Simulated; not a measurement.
## Geometry relaxation of GaO₂

GaO₂ (P-3m1, 3 atoms in the cell), computed with DFT PBE, scalar-relativistic, plane waves, PAW, no spin polarisation.

The structure was made by swapping elements on the sites of another compound; it need not be a known phase. It belongs to a series of runs on one base structure; here: YCd2 type (P-3m1, No. 164).

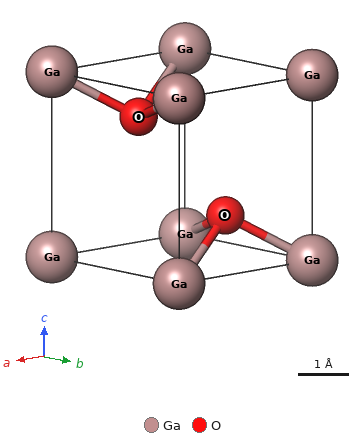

Fig. 1: The starting structure (ball-and-stick view of the cell of the calculation, seen at an oblique angle). Near neighbours in the crystal (not all of them lie inside the picture): Ga has 6 O at 2.00 Å; O has 3 Ga at 2.00 Å.

### Input file
```yaml
crystal:
  lattice:
    - [3.0614849018, 0.0, 0.0]
    - [-1.5307424509, 2.6513236983, 0.0]
    - [0.0, 0.0, 3.9964459027]
  atoms:
    - { symbol: Ga, position: [0.0, 0.0, 0.0] }
    - { symbol: O, position: [0.3333333333, 0.6666666667, 0.2368190366] }
    - { symbol: O, position: [0.6666666667, 0.3333333333, 0.7631809634] }
basis:
  ecutwfc: 420
kpoints:
  mp_grid: { grid: [18, 18, 12] }
hamiltonian:
  xc: pbe
scf:
  occupations: { method: gaussian, width: 0.1 }
output:
  forces: true
  stress: true
  eigenvalues: true
  write_density: true
  write_potential: true
  elf: true
  volumetric_format: npy
relax:
  adjacent_minimum: "off"
  f_tol: 0.01
  max_steps: 80
  cell: { stress_tol: 0.05 }
```

Hardware: 1 thread of Arm Neoverse V1, 24 GiB of memory available, shared host.

Launch command:
```bash
dft run input.yaml --threads 1 --pin off --max-ram 2560MiB --backend cpu --events-out ev --progress --plain --runs-dir out
```

### What the program printed
```
Engine: dft, aarch64-unknown-linux-gnu
Pseudopotentials: kind: paw
Pseudopotential: Ga, paw, valence charge 13, recommended cutoff 420 eV (normal), Ga.paw
Pseudopotential: O, paw, valence charge 6, recommended cutoff 420 eV (normal), O.paw
Functional definition: PBE
  parameter kappa = 0.804
  parameter beta = 0.06672455060314922
  exchange = pbe_x(kappa = kappa, mu = beta*pi^2/3)
  correlation = pbe_c(beta = beta)
Crystal: 3 atoms, lattice volume = 32.439 Å³
Basis set: ecut = 420 eV, 625 PW (Γ), exchange–correlation on 48×48×54 points (8 copies of the dense FFT grid, shifted against one another)
Bands: 17, of which v1, the nominal top of the filled ones, is band 13 counted from 1 (12 counted from 0)
Symmetry: 12 space group operations
Space group: P-3m1 (ITA 164), of the structure as read, at distance tolerance 3.2e-5 Å
k-points: 394 of 3888
Non-local potential: Ga, projectors of the file, l = 0: 2, l = 1: 2, l = 2: 3, l = 3: 1
Non-local potential: O, projectors of the file, l = 0: 2, l = 1: 2, l = 2: 1
PAW form: soft (Blöchl's): semilocal exchange-correlation on the pseudo side does not see the compensation charge
PAW one-centre angular grid: Ga, 590 points (default); XC on 64 Gauss nodes
PAW one-centre angular grid: O, 110 points (default); XC on 64 Gauss nodes
Initial density: superposition of atomic densities (neutral atoms: chi_scale 0, normalization atom), corrected by the library's trained network
Initial wavefunctions: pseudopotential atomic-orbital guess
Functional: x = pbe(κ = 0.804, μ = 0.2195149727645171), c = pbe(β = 0.06672455060314922)
SCF iter   1: F=—  HF=-4915.880581 eV  |F-HF|=—  |Δ(HF+E_count)|=         —  Δρ=8.27e-3  dr2=6.09e-3  ethr=1.77e-3  ⟨swp⟩=4.8  Hψ=30113  notcnv=0
preconditioner: auto → LDOS  [metal: Δε(μ)=0.002 eV  Ē_g=18.262 eV  σ=0.100 eV  W_gap=0.01  n_scr=8 (ndim 8)  ℏωp=32.6 eV  f_vac=0.031  D(μ)=3.57/eV (n_scr^D=52)  β→1.0]
SCF iter   2: F=—  HF=-4915.879438 eV  |F-HF|=—  |Δ(HF+E_count)|=   1.14e-3  Δρ=2.81e-3  dr2=1.18e-3  ethr=2.44e-5  ⟨swp⟩=2.1  Hψ=14779  notcnv=0
SCF iter   3: F=—  HF=-4915.879147 eV  |F-HF|=—  |Δ(HF+E_count)|=   2.91e-4  Δρ=1.08e-3  dr2=2.05e-4  ethr=4.73e-6  ⟨swp⟩=2.0  Hψ=11256  notcnv=0
SCF iter   4: F=—  HF=-4915.879057 eV  |F-HF|=—  |Δ(HF+E_count)|=   8.95e-5  Δρ=4.36e-4  dr2=2.86e-5  ethr=8.18e-7  ⟨swp⟩=2.8  Hψ=12640  notcnv=0
SCF iter   5: F=—  HF=-4915.879068 eV  |F-HF|=—  |Δ(HF+E_count)|=   1.11e-5  Δρ=1.74e-4  dr2=6.29e-6  ethr=1.15e-7  ⟨swp⟩=3.0  Hψ=13400  notcnv=0
SCF iter   6: F=—  HF=-4915.879068 eV  |F-HF|=—  |Δ(HF+E_count)|=   4.87e-7  Δρ=2.82e-5  dr2=1.95e-7  ethr=2.51e-8  ⟨swp⟩=2.3  Hψ=9537  notcnv=0
SCF iter   7: F=-4915.879068 eV  HF=-4915.879068 eV  |F-HF|=2.17e-10  |Δ(HF+E_count)|=  8.40e-10  Δρ=4.87e-6  dr2=4.05e-9  ethr=4.00e-10  ⟨swp⟩=8.4  Hψ=43053  notcnv=0
SCF 1 converged in 7 iterations: F = -4915.879068 eV  dr2 = 4.05e-9
  greatest PAW one-centre occupation: 0.996 electrons in one spin orbital (limit 2), on the Ga atom at site 0 (counted from 0), in its partial waves of l = 2
relax step   1: F+E_penalty+E_count = -4915.87906781 eV  Δ(F+E_penalty+E_count) = +0.000e0 eV  max|allowed force component| = 5.468e-3 eV/Å  Δτ_max = 0.0000 Å  P = -0.056 GPa  Ω = 32.439 Å³  (7 SCF iters, dr2 threshold 1.00e-7 eV, accepted)
Crystal: 3 atoms, lattice volume = 32.426 Å³
Initial density: handed on by an earlier stage of this run
Initial wavefunctions: those handed on with the density
iter 1 solved again at ethr=6.54e-9 eV; its pass at ethr=3.10e-3 eV (dr2=1.64e-6 eV) is discarded
SCF iter   1: F=—  HF=-4915.879155 eV  |F-HF|=—  |Δ(HF+E_count)|=         —  Δρ=1.27e-4  dr2=1.91e-6  ethr=6.54e-9  ⟨swp⟩=2.2  Hψ=36433  notcnv=0
preconditioner: auto → LDOS  [metal: Δε(μ)=0.004 eV  Ē_g=18.255 eV  σ=0.100 eV  W_gap=0.02  n_scr=8 (ndim 8)  ℏωp=32.6 eV  f_vac=0.029  D(μ)=3.67/eV (n_scr^D=52)  β→1.0]
SCF iter   2: F=—  HF=-4915.879160 eV  |F-HF|=—  |Δ(HF+E_count)|=   5.32e-6  Δρ=1.95e-5  dr2=6.15e-8  ethr=6.54e-9  ⟨swp⟩=2.0  Hψ=10475  notcnv=0
SCF iter   3: F=—  HF=-4915.879160 eV  |F-HF|=—  |Δ(HF+E_count)|=   5.15e-8  Δρ=1.34e-5  dr2=3.24e-8  ethr=1.32e-10  ⟨swp⟩=8.3  Hψ=42643  notcnv=0
SCF iter   4: F=-4915.879160 eV  HF=-4915.879160 eV  |F-HF|=3.82e-10  |Δ(HF+E_count)|=   2.40e-8  Δρ=4.27e-6  dr2=3.52e-9  ethr=1.29e-10  ⟨swp⟩=8.0  Hψ=39375  notcnv=0
SCF 2 converged in 4 iterations: F = -4915.879160 eV  dr2 = 3.52e-9
relax step   2: F+E_penalty+E_count = -4915.87916035 eV  Δ(F+E_penalty+E_count) = -9.254e-5 eV  max|allowed force component| = 2.531e-3 eV/Å  Δτ_max = 0.0007 Å  P = -0.016 GPa  Ω = 32.426 Å³  energy of the carried Pulay correction = +7.855e-5 eV  (4 SCF iters, dr2 threshold 3.31e-8 eV, accepted)
Initial wavefunctions: pseudopotential atomic-orbital guess (no wavefunctions were taken with the density)
iter 1 solved again at ethr=4.57e-8 eV; its pass at ethr=3.10e-3 eV (dr2=1.14e-5 eV) is discarded
SCF iter   1: F=—  HF=-4915.879075 eV  |F-HF|=—  |Δ(HF+E_count)|=         —  Δρ=8.32e-6  dr2=7.00e-9  ethr=4.57e-8  ⟨swp⟩=3.1  Hψ=49668  notcnv=0
SCF iter   2: F=—  HF=-4915.879081 eV  |F-HF|=—  |Δ(HF+E_count)|=   6.48e-6  Δρ=3.29e-6  dr2=1.70e-9  ethr=2.80e-11  ⟨swp⟩=2.4  Hψ=12032  notcnv=0
SCF iter   3: F=—  HF=-4915.879081 eV  |F-HF|=—  |Δ(HF+E_count)|=  7.47e-10  Δρ=1.08e-6  dr2=1.78e-10  ethr=6.81e-12  ⟨swp⟩=2.0  Hψ=11042  notcnv=0
SCF iter   4: F=—  HF=-4915.879081 eV  |F-HF|=—  |Δ(HF+E_count)|=  8.91e-11  Δρ=5.90e-7  dr2=5.08e-11  ethr=1.00e-12  ⟨swp⟩=6.1  Hψ=31566  notcnv=0
SCF iter   5: F=-4915.879081 eV  HF=-4915.879081 eV  |F-HF|=4.55e-12  |Δ(HF+E_count)|=  6.37e-12  Δρ=2.38e-7  dr2=1.10e-11  ethr=1.00e-12  ⟨swp⟩=5.0  Hψ=26650  notcnv=0
SCF 3 converged in 5 iterations: F = -4915.879081 eV  dr2 = 1.10e-11
relax step   3: F+E_penalty+E_count = -4915.87908101 eV  Δ(F+E_penalty+E_count) = +7.934e-5 eV  max|allowed force component| = 2.553e-3 eV/Å  Δτ_max = 0.0000 Å  P = -0.020 GPa  Ω = 32.426 Å³  stress off target by 2.32e-2 GPa  SCF on the basis re-selected at this cell (its energy is not comparable with the rows above)  (5 SCF iters)
```

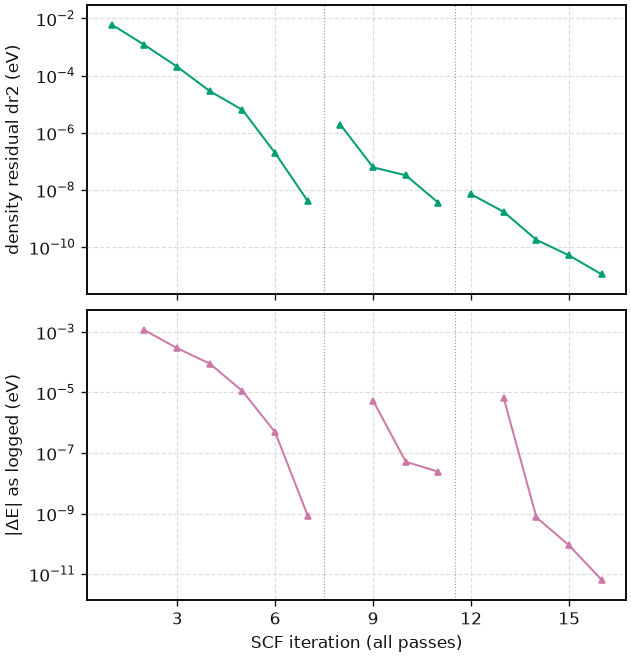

Fig. 2: Convergence of the self-consistent field: density residual dr2 and size of the energy change against the SCF iteration. The dotted lines part the SCF passes of the relaxation: geometry steps, rejected trials and re-solves on a re-selected basis. The passes take 7, 4 and 5 iterations.

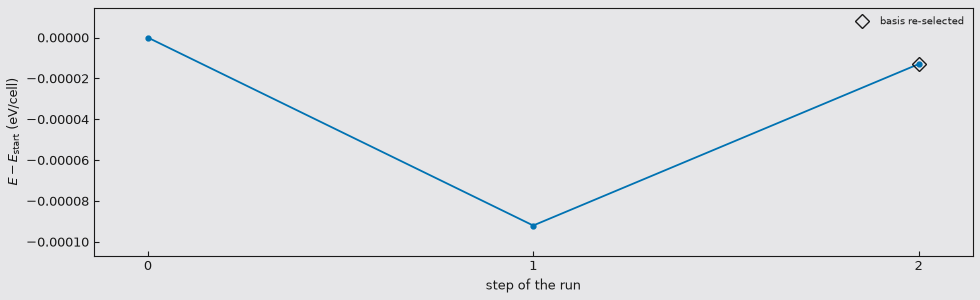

Fig. 3: Progress of the relaxation, step by step (the first geometry is step 0 here and step 1 in the log). The atoms keep their places relative to the cell (all moves are under 0.005 Å). The space group stays P-3m1 (No. 164). The energy falls by 0.1 meV per cell of the calculation in 1 geometry step. The largest force component goes from 0.0055 to 0.0026 eV/Å. Pressure: −0.06 GPa at the start and −0.02 GPa at the end. A last SCF at the same geometry on a re-selected plane-wave basis shifts the energy by +0.1 meV per cell of the calculation.

```
basis re-selected at this cell: Δ(F+E_penalty+E_count) = +7.934e-5 eV, ΔP = -0.004 GPa vs the last step (what re-selecting the basis moved, of the pressure what is left beyond the Pulay correction that the steps carried, after the strain that the cell walked since its last selection, with what the two solves' SCF thresholds leave and, on support functions, any second-order correction that the steps lacked; it is no measure of the basis error at this ecutwfc). This SCF's stress stands 2.32e-2 GPa from its target on what of the cell is left free (relax.cell.stress_tol is 5.00e-2 GPa) and its largest allowed force component is 2.55e-3 eV/Å (relax.f_tol is 1.00e-2 eV/Å): within both
SCF converged after 5 iterations
Free energy (F): -4915.879081 eV
Harris-Foulkes:  -4915.879081 eV  (|F-HF|=4.55e-12)
Internal energy: -4915.860734 eV  (E = F + TS)
E sigma→0 (E₀):  -4915.869908 eV
Entropy (-TS):   -0.018347 eV (-6.116 meV/atom)
Fermi energy:    6.272799 eV
--- Per-component energies (eV) ---
  E_band       = -61.715677
  E_kinetic    = 461.761011
  E_local      = -2587.286158  (includes V_loc(G=0)·N_el)
  E_nonlocal   = 529.460504
  E_hartree    = 1136.851302
  E_xc         = -213.027953
  E_vxc        = -241.955786  (∫ρ·V_xc dr)
  E_paw        = -2313.309864  (= ΣΔE_a)
  E_vpaw       = -497.402480  (= ΣTr[D̂ρ^β])
  E_aug_tail   = 0.004647  (compensation charges beyond the density's cutoff)
  E_ewald      = -1930.314224
  E_smearing   = -0.018347  (= −TS)
  E_closure    = -0.000000  (closes the sum)
  Σ components = -4915.879081   (vs F -4915.879081, Δ=0.00e0)
--- Forces (eV/Å), atoms counted from 1 ---
  atom   1  Ga    -0.00000000     0.00000000     0.00000000
  atom   2  O      0.00000000     0.00000000    -0.00255336
  atom   3  O     -0.00000000    -0.00000000     0.00255336
  max |Σ_I F_I| component: 1.39e-17 eV/Å
--- Stress (GPa, compression-positive) ---
       -0.023210       0.000000      -0.000000
        0.000000      -0.023210      -0.000000
       -0.000000      -0.000000      -0.014546
  P = ⅓ Tr σ = -0.0203 GPa (-0.203 kbar)
--- Band table (eV; the first three rows and the last of 394) ---
  k-point 0: bands = ["-12.3968", "-9.6705", "-6.4764", "-6.4764", "-6.3175", "-6.1649", "-6.1649", "2.2405", "5.4039", "5.4039", "5.4466", "5.4466", "6.7558", "10.0773", "14.2696", "19.6561", "19.6561"]
  k-point 1: bands = ["-12.3742", "-9.7101", "-6.4762", "-6.4762", "-6.3109", "-6.1651", "-6.1651", "2.2932", "5.3722", "5.3722", "5.4820", "5.4820", "6.6115", "10.2172", "14.2608", "19.6399", "19.6399"]
  k-point 2: bands = ["-12.3095", "-9.8205", "-6.4760", "-6.4760", "-6.2933", "-6.1656", "-6.1656", "2.4481", "5.3313", "5.3313", "5.5313", "5.5313", "6.2442", "10.5715", "14.2238", "19.5967", "19.5967"]
  k-point 393: bands = ["-10.6011", "-10.6011", "-6.2469", "-6.2469", "-6.1526", "-5.7518", "-5.7518", "0.8357", "2.1863", "2.1863", "3.3834", "6.5549", "6.5549", "14.3964", "17.0214", "19.0846", "19.0846"]
--- Relaxed structure (2 steps of the walk, 2 accepted, 1 SCFs on fresh bases) ---
  F+E_penalty+E_count = -4915.87908101 eV   max|allowed force component| = 2.553e-3 eV/Å   (the final SCF, on the basis selected at the relaxed cell)
  cell:  # Å, volume = 32.4263 Å³
    - [3.060297478935848, 0.0, 0.0]
    - [-1.530148739467924, 2.6502953598959174, -6.831284136334576e-33]
    - [0.0, -1.0297066900785463e-32, 3.9979729632095227]
  atoms:
    - { symbol: Ga, position: [-8.071146355377013e-36, -1.6142292710754025e-35, 4.118046071574423e-84] }
    - { symbol: O, position: [0.3333333333333333, 0.6666666666666666, 0.2369841491254956] }
    - { symbol: O, position: [0.6666666666666666, 0.3333333333333333, 0.7630158508745046] }
```

### Trajectory as extended XYZ (Å, eV, eV/Å), 3 frames, from step=1 to step=3
```
3
Lattice="3.0615 0.0000 0.0000 -1.5307 2.6513 0.0000 0.0000 0.0000 3.9964" Properties=species:S:1:pos:R:3:forces:R:3 step=1 energy=-4915.87907 pressure_GPa=-0.06
Ga    0.0000    0.0000    0.0000    0.0000   0.0000   0.0000
O     0.0000    1.7675    0.9464    0.0000   0.0000   0.0055
O     1.5307    0.8838    3.0500    0.0000   0.0000  -0.0055
3
Lattice="3.0603 0.0000 0.0000 -1.5301 2.6503 0.0000 0.0000 0.0000 3.9980" Properties=species:S:1:pos:R:3:forces:R:3 step=2 energy=-4915.87916 pressure_GPa=-0.02
Ga    0.0000    0.0000    0.0000    0.0000   0.0000   0.0000
O     0.0000    1.7669    0.9475    0.0000   0.0000  -0.0025
O     1.5301    0.8834    3.0505    0.0000   0.0000   0.0025
3
Lattice="3.0603 0.0000 0.0000 -1.5301 2.6503 0.0000 0.0000 0.0000 3.9980" Properties=species:S:1:pos:R:3:forces:R:3 step=3 energy=-4915.87908 pressure_GPa=-0.02
Ga    0.0000    0.0000    0.0000    0.0000   0.0000   0.0000
O     0.0000    1.7669    0.9475    0.0000   0.0000  -0.0026
O     1.5301    0.8834    3.0505    0.0000   0.0000   0.0026
```

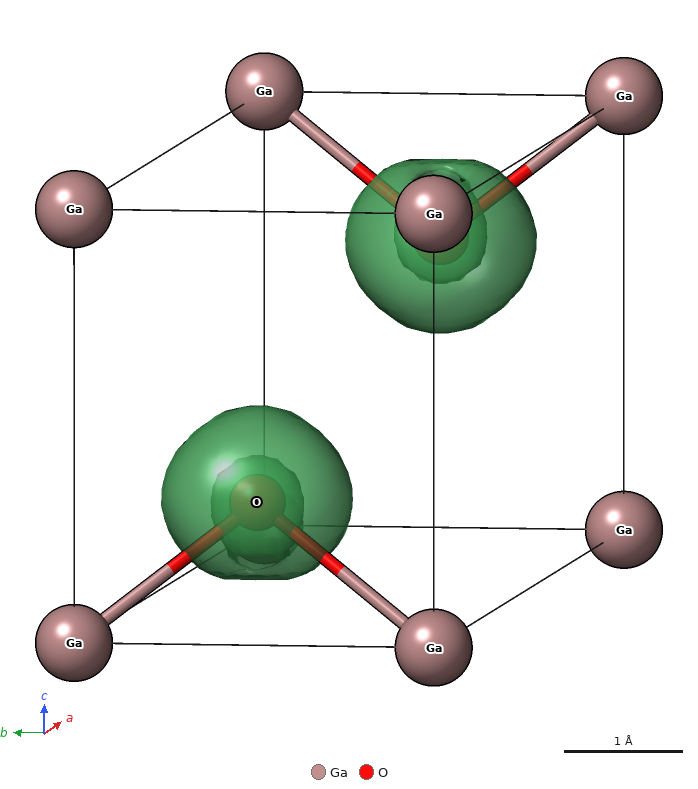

Fig. 4: Isosurface of the electron localisation function at 0.75 (green), seen at an oblique angle. Only the valence region is drawn (cores and ρ < 0.01 e/Å³ removed). Sticks mark near contacts. The outline is the cell set on symmetry axes. Profiles from the grid: Ga–O (2.00 Å): the ELF is about 0.30 at the midpoint; a polar contact without a shared pair, in a metal. Core electrons are frozen (PAW), so the fields are smoothed inside the atomic spheres.

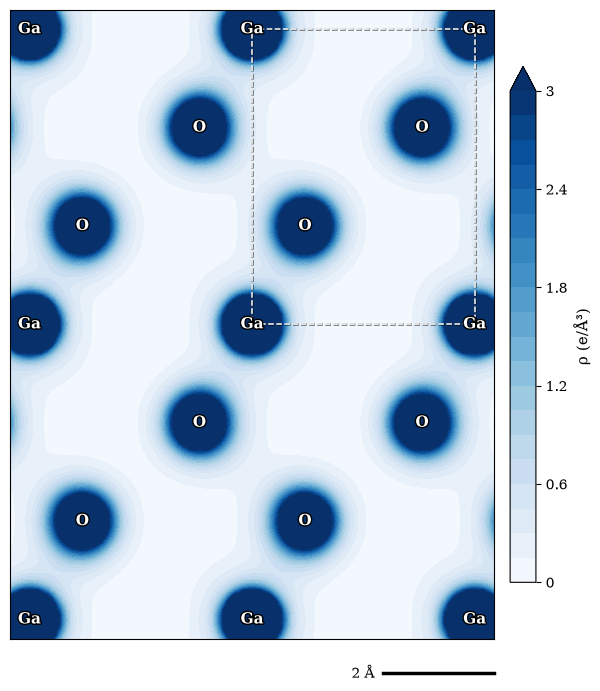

Fig. 5: Valence electron density on the (110) plane of the conventional cell. The section cuts through Ga and O sites. Ga–O (2.00 Å): ρ at the midpoint is about 0.59 e/Å³. Away from the nuclei the density in this plane falls to 0.005 e/Å³ at its lowest.

### Summary

| quantity | value |
| --- | --- |
| outcome | converged |
| space group (tolerance 0.01 Å) | P-3m1 (164) |
| electrons treated | 25 |
| free energy | −4915.8791 eV |
| Fermi energy | 6.273 eV |
| gap on the k-point mesh | none (metallic) |
| pressure | −0.02 GPa |
| final volume | 32.43 Å³ |
| largest force (length of the vector) at the end | 0.003 eV/Å |
| final cell | a = 3.060 Å, b = 3.060 Å, c = 3.998 Å, α = 90.00°, β = 90.00°, γ = 120.00° |
| wall time | 46 s |
| peak memory | 0.48 GiB |

The cell holds an odd number of electrons but the run has no spin polarisation, so it comes out as a metal.
